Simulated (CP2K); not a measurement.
**Core excitations of carboxyacetonitrile**

Wanted: line positions and strengths at the C K edge of carboxyacetonitrile.

Calculated with CP2K 2026.2; linear-response TDDFT with core-valence separation, all-electron GAPW.

## 1. The starting structure

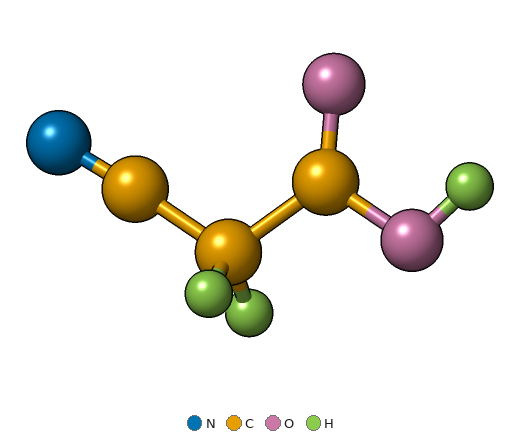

Start, viewed tilted; nitrogen blue, carbon orange, oxygen pink, hydrogen green.

Bond lengths: N1–C2 1.161 Å, C2–C3 1.462 Å, C3–C4 1.499 Å, C4–O5 1.218 Å, C4–O6 1.352 Å, C3–H7 1.095 Å, C3–H8 1.095 Å, O6–H9 0.982 Å. Angles: N1–C2–C3 177.2°, C2–C3–C4 111.7°, C2–C3–H7 109.8°, C2–C3–H8 109.8°, C4–C3–H7 108.4°, C4–C3–H8 108.4°, H7–C3–H8 108.9°, C3–C4–O5 128.5°, C3–C4–O6 111.7°, O5–C4–O6 119.8°, C4–O6–H9 104.3°.

## 2. Geometry

The start structure is a rough guess, built from the bonding pattern.

The input, run.inp:

```
&GLOBAL
  PROJECT mol
  RUN_TYPE GEO_OPT
  PRINT_LEVEL LOW
  PREFERRED_DIAG_LIBRARY SCALAPACK
&END GLOBAL
&MOTION
  &GEO_OPT
    OPTIMIZER BFGS
    MAX_ITER 60
    MAX_FORCE 6.0E-4
    MAX_DR 6.0E-3
    RMS_DR 3.0E-3
  &END GEO_OPT
&END MOTION
&FORCE_EVAL
  &DFT
    BASIS_SET_FILE_NAME BASIS_MOLOPT_UZH
    POTENTIAL_FILE_NAME POTENTIAL_UZH
    CHARGE 0
    &MGRID
      CUTOFF 320
      REL_CUTOFF 40
    &END MGRID
    &SCF
      EPS_SCF 1.0E-6
      MAX_SCF 60
    &END SCF
    &XC
      &XC_FUNCTIONAL PBE
      &END XC_FUNCTIONAL
    &END XC
  &END DFT
  &SUBSYS
    &CELL
      ABC 12 12 12
      PERIODIC XYZ
    &END CELL
    &TOPOLOGY
      &CENTER_COORDINATES
      &END CENTER_COORDINATES
    &END TOPOLOGY
    &COORD
      N    -2.288800    1.271000    1.160100
      C    -1.536000    0.666800    0.515100
      C    -0.641300   -0.112900   -0.338800
      C     0.777000   -0.051600    0.143900
      O     1.224600    0.541900    1.108800
      O     1.605800   -0.772100   -0.644700
      H    -0.958000   -1.161000   -0.347200
      H    -0.674700    0.275400   -1.362000
      H     2.491300   -0.657500   -0.235200
    &END COORD
    &KIND N
      BASIS_SET TZV2P-MOLOPT-PBE-GTH-q5
      POTENTIAL GTH-PBE-q5
    &END KIND
    &KIND C
      BASIS_SET TZV2P-MOLOPT-PBE-GTH-q4
      POTENTIAL GTH-PBE-q4
    &END KIND
    &KIND O
      BASIS_SET TZV2P-MOLOPT-PBE-GTH-q6
      POTENTIAL GTH-PBE-q6
    &END KIND
    &KIND H
      BASIS_SET TZV2P-MOLOPT-PBE-GTH-q1
      POTENTIAL GTH-PBE-q1
    &END KIND
  &END SUBSYS
&END FORCE_EVAL
```

Command:

```bash
> OMP_NUM_THREADS=2 cp2k.psmp -i run.inp -o run.out
```

Numbers of over 12 decimals in the logs are rounded to 6 here.

Output:

```text
 [... set-up and first SCF ...]
    18 DIIS/Diag.  0.12E-05    1.0     0.00000068       -60.8254532979 -7.00E-12
  *** SCF run converged in    18 steps ***
  Electronic density on regular grids:        -31.9999999849        0.0000000151
  Core density on regular grids:               31.9999999984       -0.0000000016
  Total charge density on r-space grids:        0.0000000135
  Total charge density g-space grids:           0.0000000135
  Overlap energy of the core charge distribution:               7.25488e-06
[...]
Total charge density on r-space grids:        0.0000000575
  Total charge density g-space grids:           0.0000000575
  Overlap energy of the core charge distribution:               7.0921e-06
  Self energy of the core charge distribution:               -152.144906
  Core Hamiltonian energy:                                     44.773066
  Hartree energy:                                              62.252173
  Exchange-correlation energy:                                -15.708075
  Total energy:                                               -60.827735
 ENERGY| Total FORCE_EVAL ( QS ) energy [hartree]            -60.827735
```

The job ended after 2.7 min (2 threads of Arm Neoverse V2, shared host; peak memory 1 GiB; 4.5 min of CPU time).

The optimisation converged. Bond lengths (Å): N1–C2 1.162, C2–C3 1.454, C3–C4 1.525, C4–O5 1.210, C4–O6 1.362, C–H 1.101, O–H 0.980.

## 3. C K edge, PBEh(45%), aug-cc-pVDZ

One atom of each bonding pattern is excited: C2 (bonded to C and N), C3 (bonded to 2 C and 2 H) and C4 (bonded to C and 2 O).

The input, run.inp:

```
&GLOBAL
  PROJECT mol
  RUN_TYPE ENERGY
  PRINT_LEVEL LOW
  PREFERRED_DIAG_LIBRARY SCALAPACK
&END GLOBAL
&FORCE_EVAL
  &DFT
    BASIS_SET_FILE_NAME EMSL_BASIS_SETS
    POTENTIAL_FILE_NAME POTENTIAL
    AUTO_BASIS RI_XAS MEDIUM
    CHARGE 0
    &MGRID
      CUTOFF 300
      REL_CUTOFF 50
      NGRIDS 5
    &END MGRID
    &QS
      METHOD GAPW
    &END QS
    &POISSON
      PERIODIC NONE
      PSOLVER WAVELET
    &END POISSON
    &SCF
      SCF_GUESS ATOMIC
      EPS_SCF 1.0E-07
      MAX_SCF 60
    &END SCF
    &XC
      &XC_FUNCTIONAL
        &HYB_GGA_XC_PBEH
          _BETA 0.45
        &END HYB_GGA_XC_PBEH
      &END XC_FUNCTIONAL
      &HF
        FRACTION 0.45
        &MEMORY
          MAX_MEMORY 4800
        &END MEMORY
      &END HF
    &END XC
    &XAS_TDP
      &DONOR_STATES
        DEFINE_EXCITED BY_INDEX
        ATOM_LIST 2 3 4
        STATE_TYPES 1s 1s 1s
        N_SEARCH 6
        LOCALIZE
      &END DONOR_STATES
      TAMM_DANCOFF T
      N_EXCITED 30
      GRID C 150 200
      &KERNEL
        RI_REGION 3
        &XC_FUNCTIONAL
          &HYB_GGA_XC_PBEH
            _BETA 0.45
          &END HYB_GGA_XC_PBEH
        &END XC_FUNCTIONAL
        &EXACT_EXCHANGE
          FRACTION 0.45
        &END EXACT_EXCHANGE
      &END KERNEL
    &END XAS_TDP
    &LOCALIZE
    &END LOCALIZE
  &END DFT
  &SUBSYS
    &CELL
      ABC 13 13 13
      PERIODIC NONE
    &END CELL
    &TOPOLOGY
      &CENTER_COORDINATES
      &END CENTER_COORDINATES
    &END TOPOLOGY
    &COORD
      N    -2.276177    1.271187    1.204081
      C    -1.546331    0.667496    0.530764
      C    -0.643595   -0.094811   -0.317355
      C     0.803280   -0.039231    0.160678
      O     1.224820    0.561731    1.123183
      O     1.584895   -0.782987   -0.670203
      H    -0.958289   -1.148727   -0.358258
      H    -0.686204    0.276028   -1.352838
      H     2.497601   -0.710686   -0.320051
    &END COORD
    &KIND N
      BASIS_SET aug-cc-pVDZ
      POTENTIAL ALL
    &END KIND
    &KIND C
      BASIS_SET aug-cc-pVDZ
      POTENTIAL ALL
    &END KIND
    &KIND O
      BASIS_SET aug-cc-pVDZ
      POTENTIAL ALL
    &END KIND
    &KIND H
      BASIS_SET aug-cc-pVDZ
      POTENTIAL ALL
    &END KIND
  &END SUBSYS
&END FORCE_EVAL
```

Output:

```text
[banner, memory and clock lines left out]
 [... set-up lines ...]
 [... banner ...]
 TOTAL NUMBERS AND MAXIMUM NUMBERS
  Total number of            - Atomic kinds:                                   4
                             - Atoms:                                          9
                             - Shell sets:                                    63
                             - Shells:                                        69
                             - Primitive Cartesian functions:                123
                             - Cartesian basis functions:                    177
                             - Spherical basis functions:                    165
  Maximum angular momentum of the orbital basis functions:                     2
 SCF PARAMETERS         Density guess:                                    ATOMIC
                        max_scf:                                              60
                        max_scf_history:                                       0
                        max_diis:                                              4
                        eps_scf:                                        1.00E-07
                        eps_scf_history:                                0.00E+00
                        eps_diis:                                       1.00E-01
                        eps_eigval:                                     1.00E-05
                        level_shift [a.u.]:                             0.000000
                        Mixing method:                           DIRECT_P_MIXING
                        No outer SCF
 Extrapolation method: initial_guess
 Number of electrons:                                                         44
 Number of occupied orbitals:                                                 22
 Number of molecular orbitals:                                                22
 Number of orbital functions:                                                165
 Number of independent orbital functions:                                    165
 SCF WAVEFUNCTION OPTIMIZATION
  Step     Update method      Time    Convergence         Total energy    Change
     1 P_Mix/Diag. 0.40E+00   10.8     0.73473046      -322.3144137154 -3.22E+02
     2 P_Mix/Diag. 0.40E+00    2.8     0.54376731      -321.6082475002  7.06E-01
     3 P_Mix/Diag. 0.40E+00    2.5     0.28506999      -321.3008007289  3.07E-01
     4 P_Mix/Diag. 0.40E+00    2.5     0.18391708      -321.1601610625  1.41E-01
     5 P_Mix/Diag. 0.40E+00    2.5     0.11061935      -321.0920723600  6.81E-02
     6 P_Mix/Diag. 0.40E+00    2.5     0.06806213      -321.0572889143  3.48E-02
     7 DIIS/Diag.  0.29E-02    2.4     0.06429735      -321.0386896493  1.86E-02
     8 DIIS/Diag.  0.80E-03    2.4     0.00087973      -321.0142493688  2.44E-02
     9 DIIS/Diag.  0.49E-03    2.4     0.00085514      -321.0142511674 -1.80E-06
    10 DIIS/Diag.  0.39E-03    2.4     0.00034256      -321.0142519318 -7.64E-07
    11 DIIS/Diag.  0.19E-03    2.4     0.00007625      -321.0142521126 -1.81E-07
    12 DIIS/Diag.  0.31E-04    2.4     0.00002415      -321.0142521504 -3.78E-08
    13 DIIS/Diag.  0.15E-04    2.5     0.00000673      -321.0142521521 -1.70E-09
    14 DIIS/Diag.  0.11E-04    2.4     0.00000472      -321.0142521522 -4.74E-11
    15 DIIS/Diag.  0.30E-05    2.4     0.00000166      -321.0142521523 -8.48E-11
    16 DIIS/Diag.  0.16E-05    2.4     0.00000096      -321.0142521523 -1.65E-12
    17 DIIS/Diag.  0.95E-06    2.5     0.00000050      -321.0142521523 -1.48E-12
    18 DIIS/Diag.  0.34E-06    2.5     0.00000019      -321.0142521523 -1.19E-12
    19 DIIS/Diag.  0.84E-07    2.4     0.00000005      -321.0142521523  2.84E-13
  *** SCF run converged in    19 steps ***
  Electronic density on regular grids:        -32.8621481898       11.1378518102
  Core density on regular grids:               44.0000000000       -0.0000000000
  Hard and soft densities (Lebedev):         -197.4377644141     -186.2999119604
  Total Rho_soft + Rho1_hard - Rho1_soft      -44.0000006435
  Total charge density (r-space):              -0.0000006435
  Total Rho_soft + Rho0_soft (g-space):        -0.0000007172
  Overlap energy of the core charge distribution:               2.76754e-05
  Self energy of the core charge distribution:               -285.189479
  Core Hamiltonian energy:                                    -41.244632
  Hartree energy:                                              96.241787
  Exchange-correlation energy:                                 -9.595347
  Hartree-Fock Exchange energy:                               -17.807621
  GAPW| Exc from hard and soft atomic rho1:                   -13.620243
  GAPW| local Eh = 1 center integrals:                        -49.798744
  Total energy:                                              -321.014252
  !===========================================================================!
  !                              XAS TDP                                      !
  !    Starting TDDFPT driven X-rays absorption spectroscopy calculations     !
  !===========================================================================!
  # Create and initialize the XAS_TDP environment
 LOCALIZE| The spread relative to a set of orbitals is computed
 LOCALIZE| Orbitals to be localized: Those with index between          1 and        6
 LOCALIZE| Spread defined by the Berry phase operator
 LOCALIZE| Optimal unitary transformation generated by Jacobi algorithm
  XAS_TDP| Reference calculation: Restricted Closed-Shell Kohn-Sham
  XAS_TDP| Tamm-Dancoff Approximation (TDA): On
  XAS_TDP| Transition Dipole Representation: VELOCITY
  XAS_TDP| EPS_PGF_XAS: 1.0E-05 (= EPS_PGF_ORB)
  XAS_TDP| EPS_FILTER: 1.0E-10
  XAS_TDP| Radial Grid(s) Info: Kind,  na,  nr
                                   C, 150, 200
  XAS_TDP| RI Region's Radius:  3.00 Ang
  XAS_TDP| XC Kernel Functional(s) used for the kernel:
 [... set-up lines ...]
  XAS_TDP| Exact Exchange Kernel: Yes
  EXACT_EXCHANGE| Scale: 0.450
  EXACT_EXCHANGE| Potential : Coulomb
  EXACT_EXCHANGE| EPS_SCREENING: 1.0E-08
  XAS_TDP| Overlap matrix occupation:  1.00
  # Localizing core orbitals for better identification
    Spread Functional     sum_in -w_i ln(|z_in|^2)    sum_in w_i(1-|z_in|^2)
                          sum_in w_i(1-|z_in|^2)/n
    Initial Spread (Berry) :                 0.4743503790        0.4739140007
                                             0.0789856668
    Localization by iterative Jacobi rotation
    Localization  for spin   1 converged in      2 iterations
    Spread Functional     sum_in -w_i ln(|z_in|^2)    sum_in w_i(1-|z_in|^2)
                          sum_in w_i(1-|z_in|^2)/n
    Total Spread (Berry) :                   0.4731398604        0.4727060860
                                             0.0787843477
  # Diagonalize localized MOs wrt the KS matrix in the subspace of each excited
    atom for better donor state identification.
  # Assign the relevant subset of the    6  lowest energy MOs to excited atoms
                    Associated    Associated        Distance to   MO spread (Ang^2)
  Spin  MO index    atom index     atom kind    MO center (Ang)   -w_i ln(|z_ij|^2)
     1         4             4             C          9.845E-05           2.754E-02
     1         5             3             C          5.581E-05           2.757E-02
     1         6             2             C          1.931E-05           2.759E-02
  # Integrating the xc kernel on the atomic grids ...
      Excited atom, natoms in RI_REGION:
                 2                    7
                 3                    8
                 4                    8
  # Computing the RI 3-center Coulomb integrals ...
  # Computing the RI 3-center Exchange integrals for batch    1(/   2) of 2 atoms of kind: C
  # Start of calculations for donor state of type 1s for atom   3 of kind C
    The following localized MO(s) have been associated with the donor state(s)
    based on the overlap with the components of a minimal STO basis:
                                             Spin   MO index     overlap(sum)
                                                1          5          0.99024
    The next best overlap for spin 1 is 0.00000 for MO with index    1
    Mulliken population analysis retricted to the associated MO(s) yields:
                                                  Spin  MO index     charge
                                                     1         5      0.990
    Calculations done:
    First singlet XAS excitation energy (eV):                284.595648
  # Start of calculations for donor state of type 1s for atom   4 of kind C
    The following localized MO(s) have been associated with the donor state(s)
    based on the overlap with the components of a minimal STO basis:
                                             Spin   MO index     overlap(sum)
                                                1          4          0.99723
    The next best overlap for spin 1 is 0.00000 for MO with index    1
    Mulliken population analysis retricted to the associated MO(s) yields:
                                                  Spin  MO index     charge
                                                     1         4      0.998
    Calculations done:
    First singlet XAS excitation energy (eV):                283.720874
  # Computing the RI 3-center Exchange integrals for batch    2(/   2) of 1 atoms of kind: C
  # Start of calculations for donor state of type 1s for atom   2 of kind C
    The following localized MO(s) have been associated with the donor state(s)
    based on the overlap with the components of a minimal STO basis:
                                             Spin   MO index     overlap(sum)
                                                1          6          0.99648
    The next best overlap for spin 1 is 0.00000 for MO with index    1
    Mulliken population analysis retricted to the associated MO(s) yields:
                                                  Spin  MO index     charge
                                                     1         6      0.997
    Calculations done:
    First singlet XAS excitation energy (eV):                282.522763
  !===========================================================================!
  !     End of TDDFPT driven X-rays absorption spectroscopy calculations      !
  !===========================================================================!
 ENERGY| Total FORCE_EVAL ( QS ) energy [hartree]           -321.014252
```

The job ended after 69 s (2 threads; peak memory 1.7 GiB).

165 basis functions. The leading line of an atom is its first one with 35 % of the strongest within 2.5 eV of its lowest line over the strength cut. The first lines with a strength over 0.0015, states within 0.01 eV together:

| atom | energy (eV) | states | strength, one atom |
| --- | --- | --- | --- |
| C2 (bonded to C and N) | 282.52 | 1 | 0.0535 |
|  | 282.61 | 1 | 0.0555 |
|  | 287.21 | 1 | 0.0048 |
|  | 287.56 | 1 | 0.0084 |
|  | 288.06 | 1 | 0.0044 |
|  | 288.77 | 1 | 0.0023 |
|  | 289.06 | 1 | 0.0019 |
| C3 (bonded to 2 C and 2 H) | 284.60 | 1 | 0.0029 |
|  | 285.27 | 1 | 0.0116 |
|  | 285.78 | 1 | 0.0100 |
|  | 285.82 | 1 | 0.0022 |
|  | 286.86 | 1 | 0.0064 |
|  | 286.94 | 1 | 0.0136 |
|  | 287.33 | 1 | 0.0411 |
| C4 (bonded to C and 2 O) | 283.72 | 1 | 0.0774 |
|  | 288.38 | 1 | 0.0017 |
|  | 288.78 | 1 | 0.0139 |
|  | 289.40 | 1 | 0.0065 |
|  | 290.58 | 1 | 0.0231 |
|  | 291.06 | 1 | 0.0090 |
|  | 291.19 | 1 | 0.0017 |

On this uncorrected scale the thresholds (GW2X ionisation energy less its shift, from the run below) lie at C2 287.6, C3 288.3 and C4 290.9 eV; lines above them are discretised continuum.

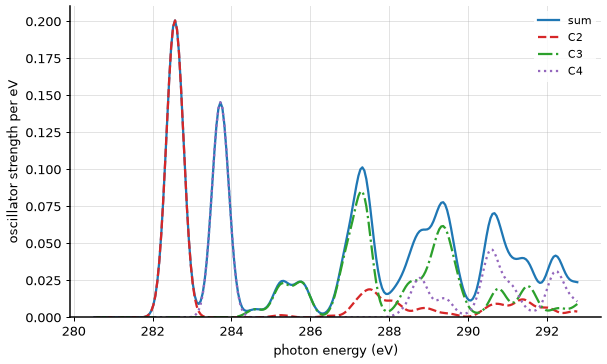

The C K spectrum of all atoms, Gaussian full width 0.5 eV.

(Continued in part 2 of 3.)

[Banner, clock and machine lines of the logs are left out without a mark of their own.]

[Logs are printed without paths, hosts, clocks, repeated set-up lines and the standing remarks that a program may print on its own settings, such as how far it seeks lower states.]

[Hosts, paths, dates, database ids (printed as entryN), source tags and the programs' standing remarks are cut or masked in the printed files.]
